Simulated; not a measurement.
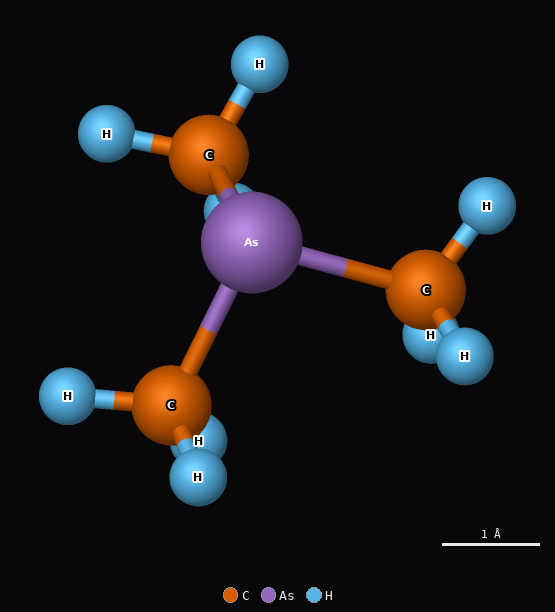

*The structure (ball-and-stick view, seen at a tilt).*

**Frequency calculation of C$_{3}$H$_{9}$As**

C$_{3}$H$_{9}$As, computed with HF/STO-3G, RHF.

The geometry was optimised with HF/STO-3G.

The input
```yaml
crystal:
  periodic: [false, false, false]
  atoms:
    - {symbol: C, position_ang: [-0.566802, 1.410746, -0.710198]}
    - {symbol: As, position_ang: [0.589218, -0.136168, -0.818288]}
    - {symbol: C, position_ang: [1.395238, 0.034686, 0.931609]}
    - {symbol: C, position_ang: [-0.734428, -1.467148, -0.351966]}
    - {symbol: H, position_ang: [0.015119, 2.322264, -0.765429]}
    - {symbol: H, position_ang: [-1.138269, 1.434423, 0.210330]}
    - {symbol: H, position_ang: [-1.265645, 1.419070, -1.537299]}
    - {symbol: H, position_ang: [0.657528, 0.174900, 1.713038]}
    - {symbol: H, position_ang: [1.970836, -0.850744, 1.170871]}
    - {symbol: H, position_ang: [2.071615, 0.879962, 0.955472]}
    - {symbol: H, position_ang: [-0.261365, -2.424874, -0.174424]}
    - {symbol: H, position_ang: [-1.441283, -1.597434, -1.161860]}
    - {symbol: H, position_ang: [-1.291763, -1.199653, 0.538163]}
basis:
  gaussian:
    orbitals: STO-3G
hamiltonian:
  xc: hf
phonons:
  temperatures: {t_min: 298.15, t_max: 298.15, t_step: 1}
```

Hardware: 1 thread of Arm Neoverse V1, 24 GiB of memory available, shared host.

Command:
```bash
dft run in.yaml --threads 1 --pin off --max-ram 3480MiB --events-out events.jsonl --progress --plain --runs-dir runs
```

What the program printed
```
Functional definition: HF
  name "HF"
  exchange = exact_x
  correlation = 0
555 factors; integrals over basis functions are off by at most 9.2e-6 eV
mean field evaluation 1: about -63314.1947 eV, gradient 1.2e1 eV
mean field evaluation 2: about -63314.3101 eV, gradient 1.2e1 eV
mean field evaluation 4: about -63314.9349 eV, gradient 7.4e-1 eV
mean field evaluation 8: about -63314.9372 eV, gradient 2.4e-5 eV
mean field -63314.93718077 eV, -2326.7810249876 hartree, gradient 2.9e-5 eV, S^2 0.000000; 0 other end points of the search recorded, 0 dependent functions left out
the calculation of the forces begins
reference -63314.93718077 eV, -2326.7810249876 hartree; 30, 30 occupied and 12, 12 virtual orbitals, 555 factors
these checks for a lower state are left out or cut short: stability, starts, cluster_reference, orbital_swaps, neighbouring_geometries, increment
555 factors; integrals over basis functions are off by at most 9.2e-6 eV
mean field evaluation 16: about -63314.9370 eV, gradient 1.5e-6 eV
mean field -63314.93696194 eV, -2326.7810169456 hartree, gradient 1.5e-6 eV, S^2 0.000000; 0 other end points of the search recorded, 0 dependent functions left out
[... from here on the field's lines of each further geometry are left out, up to the last ...]
the calculation of the forces begins
reference -63314.93707614 eV, -2326.7810211424 hartree; 30, 30 occupied and 12, 12 virtual orbitals, 555 factors
these checks for a lower state are left out or cut short: stability, starts, cluster_reference, orbital_swaps, neighbouring_geometries, increment
555 factors; integrals over basis functions are off by at most 9.2e-6 eV
mean field -63314.93707550 eV, -2326.7810211188 hartree, gradient 1.5e-6 eV, S^2 0.000000; 0 other end points of the search recorded, 0 dependent functions left out
the calculation of the forces begins
reference -63314.93707550 eV, -2326.7810211188 hartree; 30, 30 occupied and 12, 12 virtual orbitals, 555 factors
Total energy: -63314.93718077 eV, -2326.7810249876 hartree
Atom 0 at    -0.566802     1.410746    -0.710198 Å, force     0.000000    -0.000155     0.000158 eV/Å
Atom 1 at     0.589218    -0.136168    -0.818288 Å, force     0.000053    -0.000026    -0.000085 eV/Å
Atom 2 at     1.395238     0.034686     0.931609 Å, force    -0.000135     0.000106     0.000002 eV/Å
Atom 3 at    -0.734428    -1.467148    -0.351966 Å, force     0.000012     0.000062     0.000021 eV/Å
Atom 4 at     0.015119     2.322264    -0.765429 Å, force     0.000032    -0.000023     0.000008 eV/Å
Atom 5 at    -1.138269     1.434423     0.210330 Å, force     0.000003     0.000008    -0.000011 eV/Å
Atom 6 at    -1.265645     1.419070    -1.537299 Å, force     0.000001    -0.000027    -0.000023 eV/Å
Atom 7 at     0.657528     0.174900     1.713038 Å, force    -0.000012    -0.000018    -0.000039 eV/Å
Atom 8 at     1.970836    -0.850744     1.170871 Å, force     0.000007    -0.000045    -0.000007 eV/Å
Atom 9 at     2.071615     0.879962     0.955472 Å, force     0.000018     0.000015    -0.000020 eV/Å
Atom 10 at    -0.261365    -2.424874    -0.174424 Å, force     0.000011     0.000032     0.000002 eV/Å
Atom 11 at    -1.441283    -1.597434    -1.161860 Å, force    -0.000008     0.000037    -0.000029 eV/Å
Atom 12 at    -1.291763    -1.199653     0.538163 Å, force     0.000019     0.000035     0.000021 eV/Å
Dipole moment:    -0.087729     0.020277     0.121832 e Å
Vibrations: 155.79 170.21 170.28 267.23 267.24 291.26 719.35 731.91 731.92 997.58 1035.14 1035.16 1128.04 1128.04 1139.16 1666.02 1666.03 1687.15 1842.16 1843.58 1843.59 1846.74 1846.75 1848.41 3562.19 3563.23 3563.23 3747.84 3747.85 3748.19 3753.74 3755.00 3755.00 cm⁻¹, zero-point energy 3.673342 eV
```

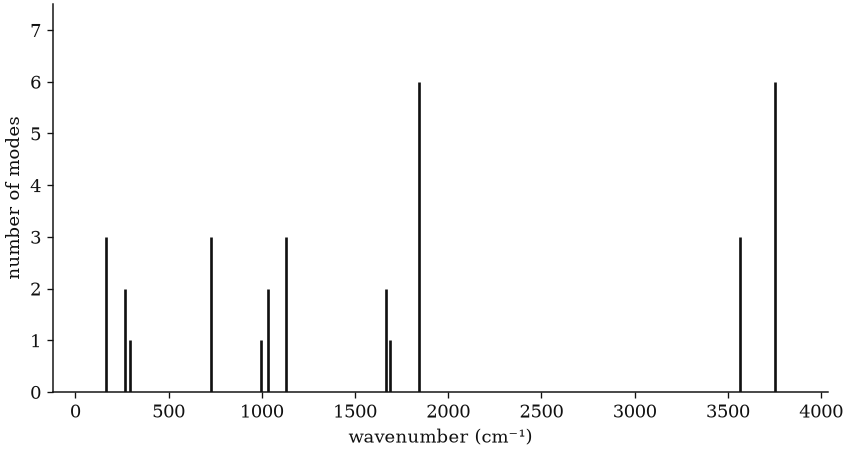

*Harmonic vibrational wavenumbers from the force constants; neighbouring modes closer than 16 cm⁻¹ are counted in one stick.*

33 modes from 156 to 3755 cm⁻¹, none imaginary.

Summary

| quantity | value |
| --- | --- |
| outcome | converged |
| total energy | −2326.781025 hartree |
| basis functions | 42 |
| largest force | 0.000 eV/Å |
| zero-point energy | 0.134993 hartree |
| dipole moment | 0.73 D |
| wavenumbers, lowest and highest | 156 and 3755 cm⁻¹ |
| wall time | 69 s |
| peak memory | 0.094 GiB |
